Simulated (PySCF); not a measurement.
**C3H11OPSi2: runs on many settings**

Which settings matter for C3H11OPSi2 (`[SiH3]O[Si@H](P)C1CC1`)?

The runs use PySCF 2.14.0, with density-fitted response routines of our own; the level of theory stands in each step. All values are computed, except where a source is named. Atoms are numbered from 0 throughout.

### Step 1. Starting geometry

18 atoms, charge 0, multiplicity 1; geometry from: GFN2-xTB.

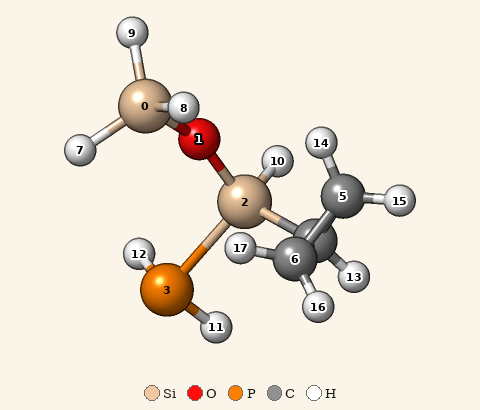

As it starts; silicon light orange, oxygen red, phosphorus orange, carbon grey, hydrogen white, atoms numbered.

### Step 2. Excited states and response: BP86/cc-pVDZ

What the job is given:

```
{"job": {"kind": "uv", "xc": "BP86", "basis": "cc-pVDZ", "nstates": 6, "ntriplets": 2, "tda": true, "scf": {"level_shift": 0.1}}, "charge": 0, "multiplicity": 1}
Si     2.455510    -0.835089     0.085682
O      1.404915     0.028066    -0.800514
Si     0.095967     0.947785    -1.069219
P      0.210912     2.717440     0.306391
C     -1.471723    -0.018322    -0.665664
C     -1.451617    -1.518910    -0.721846
C     -1.533631    -0.831506     0.598644
H      2.855694    -0.032878     1.239098
H      1.777032    -2.062449     0.504284
H      3.550899    -1.094294    -0.843050
H      0.208254     1.214752    -2.507355
H     -0.860151     3.377493    -0.270516
H      1.131520     3.406412    -0.463650
H     -2.404253     0.446714    -0.963279
H     -0.521782    -1.997912    -0.988367
H     -2.327572    -2.029852    -1.093955
H     -2.467489    -0.863776     1.141111
H     -0.661241    -0.847355     1.235789
```

Method: TDA BP86/cc-pVDZ, vertical, gas phase, core orbitals frozen in the response.

On the command line:

```sh
$ OMP_NUM_THREADS=1 python probes_run.py task.json out
```

The driver reads the jobs from task.json and runs them one after another.

Log:

```text
final grid: 139704 points
cycle   1  E = -1116.4468172744  dE =  7.390e-01  |g| = 8.816e-01  |ddm| = 7.809e+00
cycle   2  E = -1116.0884304791  dE =  3.584e-01  |g| = 1.621e+00  |ddm| = 3.217e+00
cycle   3  E = -1116.5948849787  dE = -5.065e-01  |g| = 1.992e-01  |ddm| = 1.670e+00
cycle   4  E = -1116.6051352283  dE = -1.025e-02  |g| = 6.066e-02  |ddm| = 4.505e-01
cycle   5  E = -1116.6059877542  dE = -8.525e-04  |g| = 1.271e-02  |ddm| = 9.767e-02
cycle   6  E = -1116.6060382856  dE = -5.053e-05  |g| = 4.230e-03  |ddm| = 4.079e-02
cycle   7  E = -1116.6060422062  dE = -3.921e-06  |g| = 1.709e-03  |ddm| = 8.540e-03
cycle   8  E = -1116.6060428280  dE = -6.218e-07  |g| = 5.369e-04  |ddm| = 2.770e-03
cycle   9  E = -1116.6060428655  dE = -3.747e-08  |g| = 1.021e-04  |ddm| = 8.998e-04
cycle  10  E = -1116.6060428691  dE = -3.683e-09  |g| = 2.356e-05  |ddm| = 2.848e-04
cycle  11  E = -1116.6060428693  dE = -1.651e-10  |g| = 6.148e-06  |ddm| = 6.906e-05
level shift removed, Fock matrix diagonalised once more
converged SCF energy = -1116.6060428693

Static polarisability (au): isotropic 103.937, principal 91.708 102.735 117.369

Singlet excitations
state   eV       nm        f      main configurations
  1   5.4992    225.5   0.00880   H->L 0.97
  2   6.0588    204.6   0.00733   H-1->L 0.99
  3   6.4529    192.1   0.00515   H->L+1 0.54, H->L+2 0.25, H-2->L 0.20
  4   6.5222    190.1   0.00272   H-2->L 0.74, H->L+1 0.16
  5   6.7541    183.6   0.00150   H-3->L 0.94
  6   6.8090    182.1   0.00507   H-4->L 0.90

Triplet excitations (Tamm-Dancoff, eV): 5.2413 5.7685
```

It took 71 s on 1 thread of Arm Neoverse N1, shared host; peak memory 0.58 GiB.

Frontier orbitals and where they lie:

| orbital | eV | atoms |
| --- | --- | --- |
| HOMO−3 | -7.37 | O1 23 %, C5 23 %, C4 17 % |
| HOMO−2 | -7.14 | P3 34 %, C4 19 %, O1 11 % |
| HOMO−1 | -6.69 | C4 23 %, O1 16 %, C6 14 % |
| HOMO | -6.10 | P3 66 %, Si2 12 %, O1 6 % |
| LUMO | -0.69 | Si0 48 %, Si2 19 %, P3 8 % |
| LUMO+1 | 0.17 | P3 44 %, H12 24 %, Si2 13 % |
| LUMO+2 | 0.26 | Si2 30 %, P3 28 %, Si0 18 % |

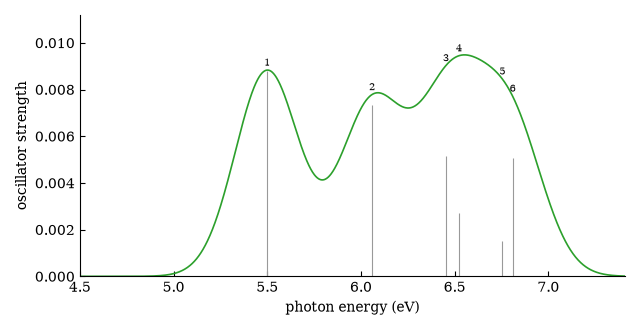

Absorption spectrum from the 6 singlet states computed; above the last one it falls off for lack of states. Lines are broadened to a width of 0.40 eV (Gaussian).

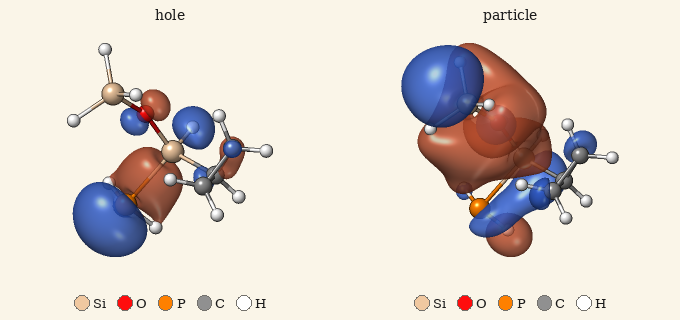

Leading natural transition orbitals of singlet state 1: the electron leaves the hole (left) for the particle orbital (right).

Further results of this job:

| property | computed |
| --- | --- |
| dipole moment (D) | 0.85 |
| polarisability (Å³) | 15.40 |
| HOMO–LUMO gap (eV) | 5.41 |
| −ε(HOMO) (eV) | 6.10 |

Orbitals, density, ELF and potential are computed afterwards from the orbital file.

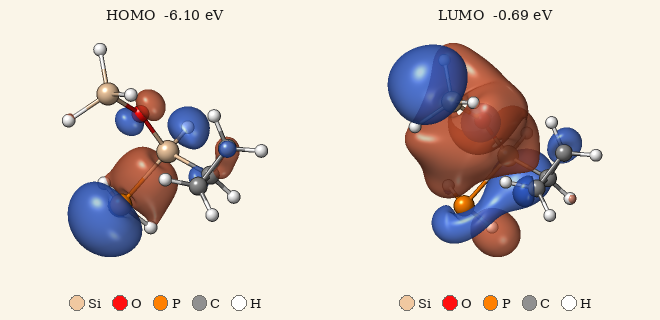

Frontier orbitals at BP86/cc-pVDZ; each surface holds 70 % of the orbital's density, blue and red mark the sign.

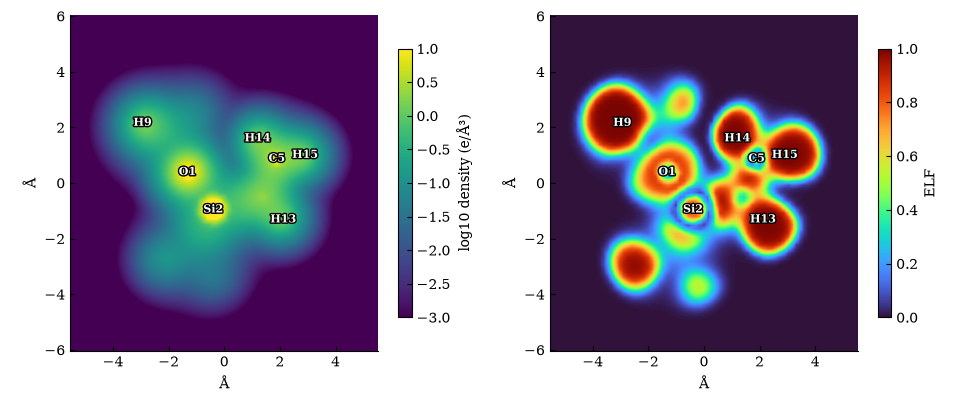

Density (left) and ELF (right) in a plane through or near 7 of the atoms.

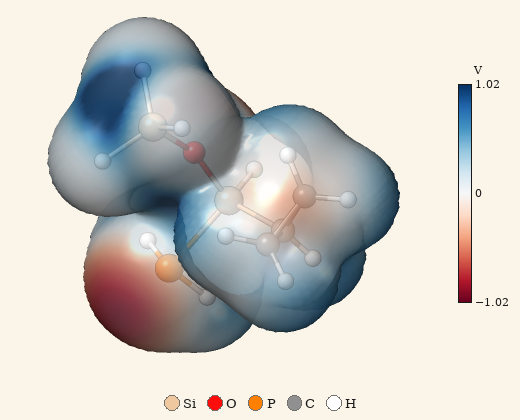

Electrostatic potential on the surface of density 0.002 e/bohr³; red is low, blue high. It runs from -0.80 V near P3 to 1.02 V near H7.

### Step 3. Shielding tensors: PBE0/pcSseg-1

Same as in step 2 but for these lines:

```diff
@@ -1,2 +1,2 @@
-{"job": {"kind": "uv", "xc": "BP86", "basis": "cc-pVDZ", "nstates": 6, "ntriplets": 2, "tda": true, "scf": {"level_shift": 0.1}}, "charge": 0, "multiplicity": 1}
+{"job": {"kind": "nmr", "xc": "PBE0", "basis": "pcSseg-1", "pop": false, "scf": {"level_shift": 0.2}, "grid": 1}, "charge": 0, "multiplicity": 1}
 Si     2.455510    -0.835089     0.085682
```

Level: GIAO PBE0/pcSseg-1 NMR shielding, non-relativistic, gas phase.

Log:

```text
final grid: 67152 points
cycle   1  E = -1115.7654356262  dE =  7.746e-01  |g| = 7.762e-01  |ddm| = 3.763e+00
cycle   2  E = -1115.7613130754  dE =  4.123e-03  |g| = 8.635e-01  |ddm| = 1.148e+00
cycle   3  E = -1115.8828579273  dE = -1.215e-01  |g| = 1.296e-01  |ddm| = 4.121e-01
cycle   4  E = -1115.8867494478  dE = -3.892e-03  |g| = 2.468e-02  |ddm| = 1.433e-01
cycle   5  E = -1115.8869077797  dE = -1.583e-04  |g| = 8.489e-03  |ddm| = 3.864e-02
cycle   6  E = -1115.8869248932  dE = -1.711e-05  |g| = 3.379e-03  |ddm| = 1.159e-02
cycle   7  E = -1115.8869273909  dE = -2.498e-06  |g| = 8.167e-04  |ddm| = 3.796e-03
cycle   8  E = -1115.8869275863  dE = -1.954e-07  |g| = 1.709e-04  |ddm| = 1.353e-03
cycle   9  E = -1115.8869276056  dE = -1.934e-08  |g| = 7.399e-05  |ddm| = 5.304e-04
cycle  10  E = -1115.8869276091  dE = -3.516e-09  |g| = 2.498e-05  |ddm| = 2.290e-04
cycle  11  E = -1115.8869276097  dE = -5.857e-10  |g| = 9.324e-06  |ddm| = 1.017e-04
level shift removed, Fock matrix diagonalised once more
converged SCF energy = -1115.8869276097

GIAO shielding tensors (ppm)
atom      isotropic    diamagn.    paramagn.     s11        s22        s33       span
  0 Si     391.085     880.022    -488.937    350.396    360.482    462.378    111.983
  1 O      320.791     400.621     -79.831    238.946    352.246    371.180    132.234
  2 Si     349.026     880.333    -531.307    313.155    356.087    377.838     64.683
  3 P      611.759     968.398    -356.639    545.839    622.678    666.759    120.920
  4 C      183.970     259.149     -75.178    155.030    171.566    225.315     70.285
  5 C      183.419     254.506     -71.087    158.439    178.351    213.467     55.028
  6 C      184.053     251.358     -67.305    157.776    178.267    216.116     58.339
  7 H       26.611      29.842      -3.231     22.820     25.408     31.607      8.787
  8 H       26.724      30.476      -3.753     22.131     26.884     31.156      9.025
  9 H       26.673      28.536      -1.863     22.828     24.526     32.665      9.838
 10 H       25.788      29.260      -3.472     22.589     23.679     31.096      8.506
 11 H       30.875      30.252       0.623     25.420     28.260     38.945     13.525
 12 H       30.444      29.650       0.794     25.081     27.270     38.982     13.901
 13 H       32.106      32.613      -0.507     25.206     28.333     42.779     17.574
 14 H       31.064      33.254      -2.190     24.217     29.520     39.454     15.237
 15 H       30.981      30.867       0.115     24.790     26.268     41.886     17.096
 16 H       31.010      31.074      -0.063     25.197     26.129     41.704     16.507
 17 H       31.308      33.742      -2.434     25.375     29.192     39.355     13.980
```

Run time: 53 s. Hardware: 1 thread of Arm Neoverse N1, shared host; peak memory 0.95 GiB.

The references, computed at this level on geometries of the same kind, shield at (ppm): 1H TMS 31.72, 13C TMS 186.9, 29Si TMS 349.2, 17O H2O 336.1, 31P H3PO4 318.4. Their shielding less the atom's gives the shift. The references are single molecules in the gas phase, so shifts against H2O, NH3, PH3, H3PO4 or CFCl3 are not on the usual liquid scales and can be off by tens of ppm. Atoms listed in one row are averaged.

| atoms | environment | σ (ppm) | δ (ppm) | δ scaled to CDCl3 |
| --- | --- | --- | --- | --- |
| C5 | three-membered-ring carbon | 183.4 | 3.5 | 1.5 |
| C4 | three-membered-ring carbon | 184.0 | 3.0 | 1.0 |
| C6 | three-membered-ring carbon | 184.1 | 2.9 | 0.9 |
| H10 | hydrogen on a silicon bonded to C, O, P | 25.79 | 5.93 | – |
| H7, H8, H9 | hydrogen on a silicon bonded to O | 26.67 | 5.05 | – |
| H11, H12 | hydrogen on a phosphorus bonded to Si | 30.66 | 1.06 | – |
| H15 | hydrogen on a three-membered-ring carbon | 30.98 | 0.74 | 0.80 |
| H16 | hydrogen on a three-membered-ring carbon | 31.01 | 0.71 | 0.77 |
| H14 | hydrogen on a three-membered-ring carbon | 31.06 | 0.65 | 0.72 |
| H17 | hydrogen on a three-membered-ring carbon | 31.31 | 0.41 | 0.49 |
| H13 | hydrogen on a three-membered-ring carbon | 32.11 | -0.39 | -0.26 |
| Si2 | silicon bonded to C, O, P, H | 349.0 | 0.1 | – |
| Si0 | silicon bonded to O, 3 H | 391.1 | -41.9 | – |
| O1 | oxygen bonded to 2 Si | 320.8 | 15.3 | – |
| P3 | phosphorus bonded to Si, 2 H | 611.8 | -293.4 | – |

The scaled column applies a straight-line fit of computed shieldings to shifts measured in CDCl3 (root-mean-square error 0.16 ppm for H, 1.9 ppm for C).

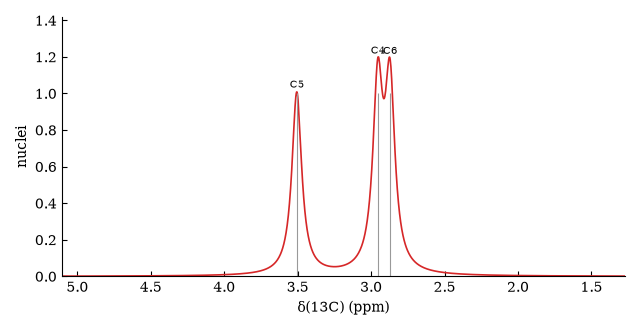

13C lines at the computed shifts, without couplings. Lines are broadened to a width of 0.08 ppm (Lorentzian).

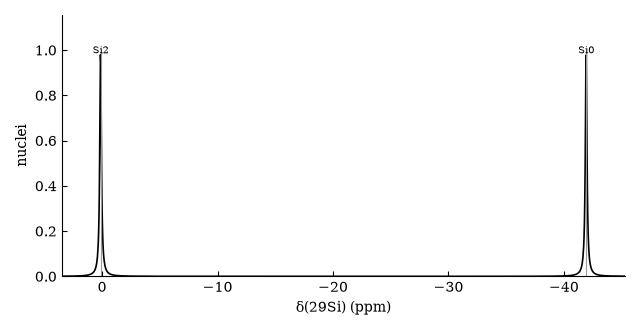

29Si lines at the computed shifts, without couplings. Lines are broadened to a width of 0.17 ppm (Lorentzian).

Ring of atoms C4, C5, C6: NICS(0) -45.3, NICS(1) -8.7, NICS(1)zz -25.0 ppm (means of both faces).

In rings of three or four atoms NICS is ruled by the nearby σ bonds, so it says little on aromaticity.

(Continued in part 2 of 3.)
